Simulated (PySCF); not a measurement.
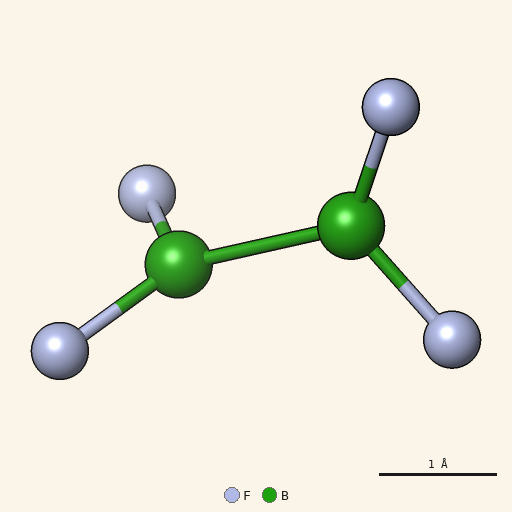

A ball-and-stick model of a molecule. Every bond is drawn as one stick, whatever its order.

Geometry: a frame of a GFN2-xTB molecular-dynamics simulation, not a minimum.

Identify the structure.

Formula B₂F₄. Its SMILES string is `FB(F)B(F)F`. It has no ring. Coordination: 2 B trigonal planar.

Time and hardware: the PBE0/pcSseg-1 NMR shielding run behind this (6 atoms in its input) took 12 s of wall time on one thread (processor not recorded).
